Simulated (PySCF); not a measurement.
**C₉H₈: a tour of settings**

Which settings matter for C₉H₈ (`C#C/C=C/[C@@H]1C[C@H]1C#C`), and how do bad ones show?

The runs use PySCF 2.14.0, with density-fitted response routines of our own; the level of theory stands in each step. All values are computed, except where a source is named. Atoms are numbered from 0 throughout.

## Step 1: The starting structure

17 atoms, charge 0, multiplicity 1; geometry from: GFN2-xTB.

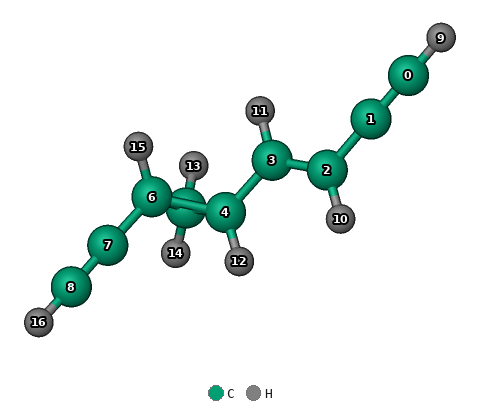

As it starts; carbon teal, hydrogen grey, atoms numbered.

## Step 2: NMR shieldings: PBE0/pcSseg-1

Job settings and geometry (Å):

```
{"job": {"kind": "nmr", "xc": "PBE0", "basis": "pcSseg-1", "pop": false, "scf": {"diis": false, "max_cycle": 71}}, "charge": 0, "multiplicity": 1}
C      4.343361     0.894548     0.043589
C      3.225443     0.602386    -0.285582
C      1.919792     0.247818    -0.673380
C      0.843654     0.503176     0.074992
C     -0.519340     0.126164    -0.297581
C     -1.685677     0.961036     0.156587
C     -1.457106    -0.378197     0.792964
C     -2.332062    -1.463520     0.496416
C     -3.063425    -2.373668     0.226681
H      5.318485     1.152954     0.329952
H      1.829031    -0.256594    -1.627654
H      0.962008     1.009684     1.024662
H     -0.613992    -0.356521    -1.263503
H     -1.481858     1.841048     0.748367
H     -2.522320     1.064811    -0.517786
H     -1.066114    -0.390766     1.804197
H     -3.706876    -3.172331     0.009365
```

Level: GIAO PBE0/pcSseg-1 NMR shielding, non-relativistic, gas phase.

Launch:

```
> OMP_NUM_THREADS=1 python probes_run.py task.json out
```

The driver reads the jobs from task.json and runs them one after another.

The log of the run:

```text
final grid: 143848 points
cycle   1  E = -347.0604605491  dE =  1.530e+00  |g| = 4.451e-01  |ddm| = 4.145e+00
cycle   2  E = -347.0784250160  dE = -1.796e-02  |g| = 3.668e-01  |ddm| = 1.117e+00
cycle   3  E = -347.0757712772  dE =  2.654e-03  |g| = 3.856e-01  |ddm| = 7.894e-01
cycle   4  E = -347.0264581787  dE =  4.931e-02  |g| = 5.685e-01  |ddm| = 9.142e-01
cycle   5  E = -346.7871995437  dE =  2.393e-01  |g| = 1.114e+00  |ddm| = 1.433e+00
cycle   6  E = -345.7929120993  dE =  9.943e-01  |g| = 2.129e+00  |ddm| = 2.843e+00
cycle   7  E = -335.8712392264  dE =  9.922e+00  |g| = 5.461e+00  |ddm| = 1.066e+01
cycle   8  E = -264.9225446340  dE =  7.095e+01  |g| = 1.316e+01  |ddm| = 2.551e+01
cycle   9  E = -76.1915934360  dE =  1.887e+02  |g| = 2.338e+01  |ddm| = 5.390e+01
cycle  10  E = -97.8767092210  dE = -2.169e+01  |g| = 1.933e+01  |ddm| = 5.285e+01
[... 51 cycles left out ...]
cycle  62  E = 9.1056961272  dE = -2.910e+02  |g| = 2.258e+01  |ddm| = 4.205e+01
cycle  63  E = 300.1136111470  dE =  2.910e+02  |g| = 2.783e+01  |ddm| = 4.205e+01
cycle  64  E = 9.1056961286  dE = -2.910e+02  |g| = 2.258e+01  |ddm| = 4.205e+01
cycle  65  E = 300.1136111452  dE =  2.910e+02  |g| = 2.783e+01  |ddm| = 4.205e+01
cycle  66  E = 9.1056961292  dE = -2.910e+02  |g| = 2.258e+01  |ddm| = 4.205e+01
cycle  67  E = 300.1136111443  dE =  2.910e+02  |g| = 2.783e+01  |ddm| = 4.205e+01
cycle  68  E = 9.1056961295  dE = -2.910e+02  |g| = 2.258e+01  |ddm| = 4.205e+01
cycle  69  E = 300.1136111440  dE =  2.910e+02  |g| = 2.783e+01  |ddm| = 4.205e+01
cycle  70  E = 9.1056961296  dE = -2.910e+02  |g| = 2.258e+01  |ddm| = 4.205e+01
cycle  71  E = 300.1136111438  dE =  2.910e+02  |g| = 2.783e+01  |ddm| = 4.205e+01
SCF not converged, last energy = 300.1136111438
```

It took 83 s on 1 thread of Arm Neoverse V1, shared host; peak memory 0.75 GiB.

**What went wrong.** The SCF swings between two densities 291.01 Eh apart: plain iteration without DIIS overshoots. The remedy is to turn DIIS on. Numbers printed on the way are no properties of the molecule.

## Step 3: Excited states and response: LDA/pcSseg-1

Same as in step 2 but for these lines:

```diff
@@ -1,2 +1,2 @@
-{"job": {"kind": "nmr", "xc": "PBE0", "basis": "pcSseg-1", "pop": false, "scf": {"diis": false, "max_cycle": 71}}, "charge": 0, "multiplicity": 1}
+{"job": {"kind": "uv", "xc": "LDA", "basis": "pcSseg-1", "nstates": 6, "ntriplets": 5, "tda": false}, "charge": 0, "multiplicity": 1}
 C      4.343361     0.894548     0.043589
```

With the program's defaults for keys left out, this is: TDDFT LDA/pcSseg-1, vertical, gas phase, core orbitals frozen in the response.

The log of the run:

```text
coarse grid: 14736 points
cycle   1  E = -344.0946477779  dE =  1.186e+00  |g| = 6.587e-01  |ddm| = 4.288e+00
cycle   2  E = -344.0463673073  dE =  4.828e-02  |g| = 7.795e-01  |ddm| = 1.700e+00
cycle   3  E = -344.2129827257  dE = -1.666e-01  |g| = 8.171e-02  |ddm| = 9.560e-01
cycle   4  E = -344.2132249565  dE = -2.422e-04  |g| = 7.429e-02  |ddm| = 1.145e-01
cycle   5  E = -344.2144601385  dE = -1.235e-03  |g| = 2.366e-02  |ddm| = 6.320e-02
cycle   6  E = -344.2145934219  dE = -1.333e-04  |g| = 7.303e-03  |ddm| = 2.461e-02
cycle   7  E = -344.2146035597  dE = -1.014e-05  |g| = 4.015e-03  |ddm| = 9.359e-03
cycle   8  E = -344.2146081264  dE = -4.567e-06  |g| = 6.153e-04  |ddm| = 4.446e-03
final grid: 143848 points
cycle   9  E = -344.3243151117  dE = -6.643e-05  |g| = 4.335e-03  |ddm| = 5.395e-02
cycle  10  E = -344.3243100770  dE =  5.035e-06  |g| = 6.326e-03  |ddm| = 1.077e-02
cycle  11  E = -344.3243188428  dE = -8.766e-06  |g| = 2.244e-03  |ddm| = 6.113e-03
cycle  12  E = -344.3243200463  dE = -1.204e-06  |g| = 6.513e-04  |ddm| = 2.137e-03
cycle  13  E = -344.3243201549  dE = -1.085e-07  |g| = 1.836e-04  |ddm| = 8.256e-04
cycle  14  E = -344.3243201628  dE = -7.896e-09  |g| = 6.173e-05  |ddm| = 2.043e-04
cycle  15  E = -344.3243201633  dE = -5.948e-10  |g| = 3.674e-05  |ddm| = 6.740e-05
cycle  16  E = -344.3243201637  dE = -3.429e-10  |g| = 6.718e-06  |ddm| = 3.081e-05
converged SCF energy = -344.3243201637

Static polarisability (au): isotropic 104.876, principal 59.075 73.894 181.660

Singlet excitations
state   eV       nm        f      main configurations
  1   4.5398    273.1   0.21868   H-1->L 0.59, H->L 0.38
  2   4.8145    257.5   0.21463   H-3->L 0.43, H->L 0.28, H-1->L 0.27
  3   4.9748    249.2   0.00005   H-2->L 0.98
  4   5.2908    234.3   0.24421   H-3->L 0.49, H->L 0.24, H-1->L 0.11
  5   5.5204    224.6   0.00060   H->L+1 0.96
  6   5.7682    214.9   0.00181   H->L+2 0.81, H->L+3 0.17

Triplet excitations (Tamm-Dancoff, eV): 3.3852 4.4695 4.7942 4.8593 5.4108
```

It took 31 s on 1 thread of Arm Neoverse V1, shared host; peak memory 0.7 GiB.

Frontier orbitals and where they lie:

```tsv
orbital	eV	atoms
HOMO−3	-6.99	C8 41 %, C7 34 %, C0 5 %
HOMO−2	-6.96	C0 48 %, C1 40 %
HOMO−1	-6.61	C8 38 %, C7 25 %, C5 12 %
HOMO	-5.84	C0 25 %, C2 18 %, C3 17 %
LUMO	-2.05	C3 34 %, C2 22 %, C0 20 %
LUMO+1	-0.35	C8 29 %, C7 24 %, H15 10 %
LUMO+2	-0.14	C0 21 %, C1 18 %, C8 18 %
```

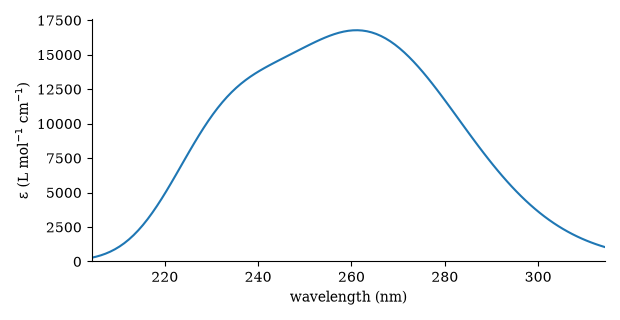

Absorption spectrum: each of the 6 states is a Gaussian band of 0.4 eV half-width at 1/e. Beyond the last state computed it falls off for lack of states.

Further results of this job:

```tsv
property	computed
dipole moment (D)	0.87
polarisability (Å³)	15.54
HOMO–LUMO gap (eV)	3.79
−ε(HOMO) (eV)	5.84
```

## Step 4: Spin-spin couplings: X3LYP/6-31G*

Same as in step 3 but for these lines:

```diff
@@ -1,2 +1,2 @@
-{"job": {"kind": "uv", "xc": "LDA", "basis": "pcSseg-1", "nstates": 6, "ntriplets": 5, "tda": false}, "charge": 0, "multiplicity": 1}
+{"job": {"kind": "j", "xc": "X3LYP", "basis": "6-31G*"}, "charge": 0, "multiplicity": 1}
 C      4.343361     0.894548     0.043589
```

Level: X3LYP/6-31G* indirect spin-spin coupling, non-relativistic, gas phase.

The log of the run:

```text
coarse grid: 14736 points
cycle   1  E = -347.3921550078  dE =  1.501e+00  |g| = 4.989e-01  |ddm| = 4.851e+00
cycle   2  E = -347.4156627273  dE = -2.351e-02  |g| = 4.103e-01  |ddm| = 1.182e+00
cycle   3  E = -347.4621610788  dE = -4.650e-02  |g| = 7.650e-02  |ddm| = 5.390e-01
cycle   4  E = -347.4629470353  dE = -7.860e-04  |g| = 5.534e-02  |ddm| = 1.264e-01
cycle   5  E = -347.4637325242  dE = -7.855e-04  |g| = 1.097e-02  |ddm| = 5.399e-02
cycle   6  E = -347.4637588080  dE = -2.628e-05  |g| = 3.745e-03  |ddm| = 1.470e-02
cycle   7  E = -347.4637620504  dE = -3.242e-06  |g| = 1.257e-03  |ddm| = 4.623e-03
final grid: 143848 points
cycle   8  E = -347.3959959610  dE = -2.565e-05  |g| = 6.288e-03  |ddm| = 4.338e-02
cycle   9  E = -347.3959895984  dE =  6.363e-06  |g| = 8.007e-03  |ddm| = 1.558e-02
cycle  10  E = -347.3960060528  dE = -1.645e-05  |g| = 1.965e-03  |ddm| = 1.019e-02
cycle  11  E = -347.3960071095  dE = -1.057e-06  |g| = 3.684e-04  |ddm| = 2.221e-03
cycle  12  E = -347.3960071369  dE = -2.741e-08  |g| = 1.632e-04  |ddm| = 5.037e-04
cycle  13  E = -347.3960071428  dE = -5.951e-09  |g| = 5.551e-05  |ddm| = 1.860e-04
cycle  14  E = -347.3960071436  dE = -7.678e-10  |g| = 8.455e-06  |ddm| = 6.132e-05
converged SCF energy = -347.3960071436

Indirect spin-spin couplings (Hz)
  i      j    bonds     total        FC       PSO       DSO        SD
  0 C    9 H    1    231.771   232.850    -1.621     0.541         -
  0 C   10 H    3      7.188     6.971     0.689    -0.472         -
  0 C   11 H    4     -2.340    -2.067    -0.155    -0.118         -
  0 C   13 H    6     -0.171    -0.145     0.072    -0.098         -
  0 C   14 H    6      0.189     0.244     0.123    -0.178         -
  0 C   15 H    6     -0.226    -0.203     0.059    -0.082         -
  1 C    9 H    2     34.517    31.791     3.935    -1.208         -
  1 C   10 H    2     -2.521    -2.090    -0.212    -0.220         -
  1 C   11 H    3      8.003     7.901    -0.030     0.132         -
  1 C   12 H    4     -0.298    -0.273     0.144    -0.169         -
  1 C   13 H    5      0.215     0.221     0.061    -0.067         -
  1 C   14 H    5     -0.301    -0.249     0.128    -0.180         -
  1 C   15 H    5      0.312     0.308     0.047    -0.042         -
  2 C    9 H    3      5.837     6.138     0.195    -0.496         -
  2 C   10 H    1    171.608   170.279     0.364     0.965         -
  2 C   11 H    2     -3.279    -1.772    -1.140    -0.367         -
  2 C   12 H    3      4.074     4.305    -0.344     0.113         -
  2 C   13 H    4     -0.421    -0.358     0.125    -0.188         -
  2 C   14 H    4      0.437     0.542     0.144    -0.249         -
  2 C   15 H    4     -0.458    -0.413     0.106    -0.151         -
  2 C   16 H    6     -0.313    -0.245     0.058    -0.127         -
  3 C    9 H    4     -4.957    -4.509    -0.167    -0.281         -
  3 C   10 H    2     -4.668    -3.088    -1.182    -0.398         -
  3 C   11 H    1    164.075   163.180    -0.136     1.030         -
  3 C   12 H    2      0.441     0.889    -0.308    -0.140         -
  3 C   13 H    3      5.090     5.119    -0.158     0.129         -
  3 C   14 H    3      2.793     2.968     0.188    -0.364         -
  3 C   15 H    3      4.521     4.491    -0.153     0.183         -
  4 C    9 H    5      0.723     0.790     0.121    -0.188         -
  4 C   10 H    3      6.828     6.899    -0.203     0.133         -
  4 C   11 H    2      2.543     2.826    -0.151    -0.131         -
  4 C   12 H    1    172.057   170.535     0.337     1.185         -
  4 C   13 H    2     -1.897    -1.873     0.202    -0.226         -
  4 C   14 H    2     -1.727    -1.669     0.154    -0.212         -
  4 C   15 H    2     -1.886    -1.979     0.257    -0.164         -
  4 C   16 H    4     -1.948    -1.880     0.175    -0.243         -
  5 C    9 H    6     -0.877    -0.818     0.085    -0.144         -
  5 C   10 H    4     -1.484    -1.399     0.121    -0.205         -
  5 C   11 H    3      2.596     2.524     0.016     0.056         -
  5 C   12 H    2     -1.147    -1.095     0.179    -0.232         -
  5 C   13 H    1    173.374   171.960     0.504     0.910         -
  5 C   14 H    1    176.285   174.932     0.449     0.904         -
  5 C   15 H    2     -1.950    -1.942     0.254    -0.262         -
  5 C   16 H    4     -1.919    -1.834     0.196    -0.281         -
  6 C    9 H    6     -1.122    -1.069     0.074    -0.126         -
  6 C   10 H    4     -1.845    -1.778     0.090    -0.156         -
  6 C   11 H    3      2.663     2.540     0.011     0.112         -
  6 C   12 H    2     -1.519    -1.580     0.206    -0.145         -
  6 C   13 H    2     -1.639    -1.620     0.199    -0.219         -
  6 C   14 H    2     -2.281    -2.263     0.218    -0.236         -
  6 C   15 H    1    180.656   179.003     0.504     1.150         -
  6 C   16 H    3      4.659     4.864     0.252    -0.457         -
  7 C   11 H    4     -0.203    -0.164     0.144    -0.183         -
  7 C   12 H    3      5.020     4.897    -0.079     0.201         -
  7 C   13 H    3      3.240     3.393     0.217    -0.369         -
  7 C   14 H    3      5.570     5.483    -0.047     0.134         -
  7 C   15 H    2     -5.555    -5.294    -0.144    -0.117         -
  7 C   16 H    2     35.503    32.692     4.007    -1.195         -
  8 C    9 H    8     -0.161    -0.117     0.063    -0.107         -
  8 C   10 H    6     -0.212    -0.174     0.036    -0.074         -
  8 C   11 H    5      0.200     0.196     0.240    -0.236         -
  8 C   13 H    4      0.681     0.664     0.387    -0.371         -
  8 C   15 H    3      5.872     5.786     0.532    -0.447         -
  8 C   16 H    1    231.062   231.923    -1.424     0.564         -
  9 H   10 H    4     -4.136    -3.451     0.915    -1.600         -
  9 H   11 H    5      0.822     1.295     0.219    -0.692         -
  9 H   12 H    6     -0.408    -0.049     0.419    -0.778         -
  9 H   14 H    7     -0.406    -0.135     0.363    -0.634         -
 10 H   11 H    3     14.213    15.822     1.483    -3.092         -
 10 H   12 H    4      0.278    -0.315    -1.144     1.737         -
 10 H   13 H    5     -0.251     0.133     0.609    -0.993         -
 10 H   14 H    5     -0.493    -0.251     0.398    -0.641         -
 10 H   15 H    5     -0.155     0.183     0.562    -0.899         -
 11 H   12 H    3      8.885    10.065     1.562    -2.741         -
 11 H   13 H    4      0.266    -0.243    -0.903     1.411         -
 11 H   14 H    4     -0.676    -0.110     0.967    -1.532         -
 11 H   15 H    4      0.280    -0.288    -0.952     1.519         -
 11 H   16 H    6     -0.440    -0.097     0.505    -0.848         -
 12 H   13 H    3      3.983     4.998     1.605    -2.619         -
 12 H   14 H    3      8.174     8.269    -0.103     0.008         -
 12 H   15 H    3      2.843     3.760     1.629    -2.546         -
 13 H   14 H    2     -8.062    -6.873     1.605    -2.794         -
 13 H   15 H    3      8.572     8.666    -0.005    -0.089         -
 13 H   16 H    5     -0.609    -0.103     0.726    -1.232         -
 14 H   15 H    3      4.357     5.351     1.678    -2.672         -
 15 H   16 H    4     -3.644    -2.951     0.852    -1.545         -
```

Wall time 22 s (1 thread of Arm Neoverse V1, shared host); peak memory 0.79 GiB.

The basis is not made for couplings: without tight functions at the nuclei these values are rough.

Beyond four bonds or across contacts, the largest of 1 Hz or more: C6–H9 -1.1 Hz.

Couplings of 1 Hz or more over one to four bonds, nine at most for each number (isotopes 13C, 1H):

```tsv
pair	bonds	J (Hz)	Fermi contact (Hz)	dihedral (°)
C0–H9	1	231.8	232.8	–
C8–H16	1	231.1	231.9	–
C6–H15	1	180.7	179.0	–
C5–H14	1	176.3	174.9	–
C5–H13	1	173.4	172.0	–
C4–H12	1	172.1	170.5	–
C2–H10	1	171.6	170.3	–
C3–H11	1	164.1	163.2	–
C7–H16	2	35.5	32.7	–
C1–H9	2	34.5	31.8	–
H13–H14	2	-8.1	-6.9	–
C7–H15	2	-5.6	-5.3	–
C3–H10	2	-4.7	-3.1	–
C2–H11	2	-3.3	-1.8	–
C4–H11	2	2.5	2.8	–
C1–H10	2	-2.5	-2.1	–
C6–H14	2	-2.3	-2.3	–
H10–H11	3	14.2	15.8	-180
H11–H12	3	8.9	10.1	179
H13–H15	3	8.6	8.7	-2
H12–H14	3	8.2	8.3	-3
C1–H11	3	8.0	7.9	0
C0–H10	3	7.2	7.0	–
C4–H10	3	6.8	6.9	1
C8–H15	3	5.9	5.8	–
C2–H9	3	5.8	6.1	–
C3–H9	4	-5.0	-4.5	–
H9–H10	4	-4.1	-3.5	–
H15–H16	4	-3.6	-3.0	–
C0–H11	4	-2.3	-2.1	–
C4–H16	4	-1.9	-1.9	–
C5–H16	4	-1.9	-1.8	–
C6–H10	4	-1.8	-1.8	–
C5–H10	4	-1.5	-1.4	–
```

The spin-dipole term was not solved, so all couplings lack that part.

The response was solved for the nuclei of H alone, so couplings that need other nuclei can be missing.

## Step 5: Spin-spin couplings: PBE/IGLO-II

Same as in step 4 but for these lines:

```diff
@@ -1,2 +1,2 @@
-{"job": {"kind": "j", "xc": "X3LYP", "basis": "6-31G*"}, "charge": 0, "multiplicity": 1}
+{"job": {"kind": "j", "xc": "PBE", "basis": "IGLO-II"}, "charge": 0, "multiplicity": 1}
 C      4.343361     0.894548     0.043589
```

Method: PBE/IGLO-II indirect spin-spin coupling, non-relativistic, gas phase.

The log of the run:

```text
coarse grid: 14736 points
cycle   1  E = -347.1157893605  dE =  1.210e+00  |g| = 6.679e-01  |ddm| = 3.734e+00
cycle   2  E = -347.0668637802  dE =  4.893e-02  |g| = 7.785e-01  |ddm| = 1.293e+00
cycle   3  E = -347.2320204398  dE = -1.652e-01  |g| = 8.848e-02  |ddm| = 7.821e-01
cycle   4  E = -347.2312297256  dE =  7.907e-04  |g| = 1.030e-01  |ddm| = 1.321e-01
cycle   5  E = -347.2338983861  dE = -2.669e-03  |g| = 2.393e-02  |ddm| = 8.200e-02
cycle   6  E = -347.2340144831  dE = -1.161e-04  |g| = 1.013e-02  |ddm| = 2.219e-02
cycle   7  E = -347.2340356108  dE = -2.113e-05  |g| = 4.421e-03  |ddm| = 8.162e-03
cycle   8  E = -347.2340405288  dE = -4.918e-06  |g| = 6.026e-04  |ddm| = 3.237e-03
final grid: 143848 points
cycle   9  E = -347.2112486497  dE = -1.220e-04  |g| = 1.217e-02  |ddm| = 4.366e-02
cycle  10  E = -347.2111953480  dE =  5.330e-05  |g| = 1.805e-02  |ddm| = 2.258e-02
cycle  11  E = -347.2112623276  dE = -6.698e-05  |g| = 9.272e-03  |ddm| = 1.792e-02
cycle  12  E = -347.2112858461  dE = -2.352e-05  |g| = 1.025e-03  |ddm| = 6.350e-03
cycle  13  E = -347.2112860118  dE = -1.657e-07  |g| = 5.333e-04  |ddm| = 1.142e-03
cycle  14  E = -347.2112860784  dE = -6.667e-08  |g| = 1.859e-04  |ddm| = 5.405e-04
cycle  15  E = -347.2112860870  dE = -8.520e-09  |g| = 4.196e-05  |ddm| = 1.520e-04
cycle  16  E = -347.2112860874  dE = -4.339e-10  |g| = 8.511e-06  |ddm| = 3.825e-05
converged SCF energy = -347.2112860874

Indirect spin-spin couplings (Hz)
  i      j    bonds     total        FC       PSO       DSO        SD
  0 C    9 H    1    234.717   235.371    -1.121     0.467         -
  0 C   10 H    3      3.197     2.820     0.846    -0.469         -
  0 C   11 H    4     -0.689    -0.421    -0.154    -0.114         -
  1 C    9 H    2     47.314    43.486     5.035    -1.206         -
  1 C   10 H    2      0.569     0.936    -0.133    -0.234         -
  1 C   11 H    3      8.175     8.136    -0.088     0.126         -
  1 C   12 H    4     -0.223    -0.264     0.214    -0.173         -
  1 C   13 H    5      0.170     0.157     0.081    -0.068         -
  1 C   15 H    5      0.239     0.224     0.059    -0.044         -
  2 C    9 H    3      3.996     4.075     0.420    -0.498         -
  2 C   10 H    1    144.243   142.996     0.308     0.938         -
  2 C   11 H    2     -0.236     1.271    -1.144    -0.364         -
  2 C   12 H    3      5.346     5.637    -0.405     0.114         -
  2 C   14 H    4      0.233     0.277     0.204    -0.248         -
  2 C   16 H    6     -0.154    -0.117     0.090    -0.127         -
  3 C    9 H    4     -2.937    -2.544    -0.113    -0.281         -
  3 C   10 H    2     -1.916    -0.328    -1.192    -0.395         -
  3 C   11 H    1    140.018   139.196    -0.182     1.003         -
  3 C   12 H    2      0.666     1.151    -0.341    -0.144         -
  3 C   13 H    3      5.925     5.996    -0.194     0.124         -
  3 C   14 H    3      3.669     3.745     0.289    -0.366         -
  3 C   15 H    3      5.141     5.170    -0.209     0.179         -
  4 C    9 H    5      0.541     0.547     0.182    -0.188         -
  4 C   10 H    3      7.904     8.059    -0.289     0.134         -
  4 C   11 H    2      2.096     2.388    -0.157    -0.135         -
  4 C   12 H    1    148.172   146.933     0.066     1.173         -
  4 C   13 H    2     -1.945    -2.023     0.309    -0.231         -
  4 C   14 H    2     -1.079    -1.108     0.245    -0.216         -
  4 C   15 H    2     -1.399    -1.557     0.326    -0.168         -
  4 C   16 H    4     -1.490    -1.526     0.280    -0.244         -
  5 C    9 H    6     -0.577    -0.559     0.127    -0.145         -
  5 C   10 H    4     -1.017    -0.975     0.164    -0.206         -
  5 C   11 H    3      2.614     2.583    -0.022     0.052         -
  5 C   12 H    2     -0.292    -0.299     0.242    -0.235         -
  5 C   13 H    1    146.821   145.569     0.353     0.899         -
  5 C   14 H    1    150.669   149.495     0.280     0.894         -
  5 C   15 H    2     -1.065    -1.125     0.326    -0.266         -
  5 C   16 H    4     -1.503    -1.524     0.303    -0.282         -
  6 C    9 H    6     -0.765    -0.750     0.111    -0.127         -
  6 C   10 H    4     -1.306    -1.270     0.120    -0.157         -
  6 C   11 H    3      2.651     2.579    -0.037     0.110         -
  6 C   12 H    2     -1.194    -1.304     0.258    -0.149         -
  6 C   13 H    2     -0.888    -0.939     0.273    -0.221         -
  6 C   14 H    2     -2.433    -2.509     0.317    -0.241         -
  6 C   15 H    1    151.912   150.559     0.211     1.141         -
  6 C   16 H    3      3.713     3.714     0.458    -0.458         -
  7 C   12 H    3      5.881     5.824    -0.139     0.196         -
  7 C   13 H    3      4.337     4.363     0.349    -0.375         -
  7 C   14 H    3      6.601     6.560    -0.087     0.128         -
  7 C   15 H    2     -3.114    -2.915    -0.066    -0.133         -
  7 C   16 H    2     48.169    44.200     5.161    -1.192         -
  8 C   13 H    4      0.710     0.562     0.518    -0.369         -
  8 C   15 H    3      2.597     2.377     0.664    -0.444         -
  8 C   16 H    1    234.688   235.097    -0.898     0.489         -
  9 H   10 H    4     -2.798    -2.673     1.482    -1.607         -
  9 H   11 H    5      0.601     0.826     0.469    -0.694         -
  9 H   14 H    7     -0.177    -0.106     0.565    -0.636         -
 10 H   11 H    3     13.056    13.567     2.593    -3.105         -
 10 H   12 H    4     -0.194    -0.305    -1.618     1.729         -
 10 H   14 H    5     -0.263    -0.205     0.586    -0.644         -
 11 H   12 H    3      8.460     8.681     2.536    -2.758         -
 11 H   14 H    4     -0.266    -0.195     1.471    -1.542         -
 12 H   13 H    3      5.275     5.390     2.516    -2.631         -
 12 H   14 H    3      7.995     8.022    -0.022    -0.005         -
 12 H   15 H    3      4.179     4.268     2.467    -2.556         -
 13 H   14 H    2     -6.652    -6.668     2.847    -2.831         -
 13 H   15 H    3      8.347     8.372     0.078    -0.104         -
 13 H   16 H    5     -0.174    -0.077     1.140    -1.237         -
 14 H   15 H    3      5.760     5.860     2.583    -2.684         -
 15 H   16 H    4     -2.605    -2.458     1.405    -1.552         -
```

It took 46 s on 1 thread of Arm Neoverse V1, shared host; peak memory 0.75 GiB.

In short: J(C0,H9) 234.7 Hz, J(C8,H16) 234.7 Hz, J(C6,H15) 151.9 Hz.

(Part 1 of 2 ends here.)
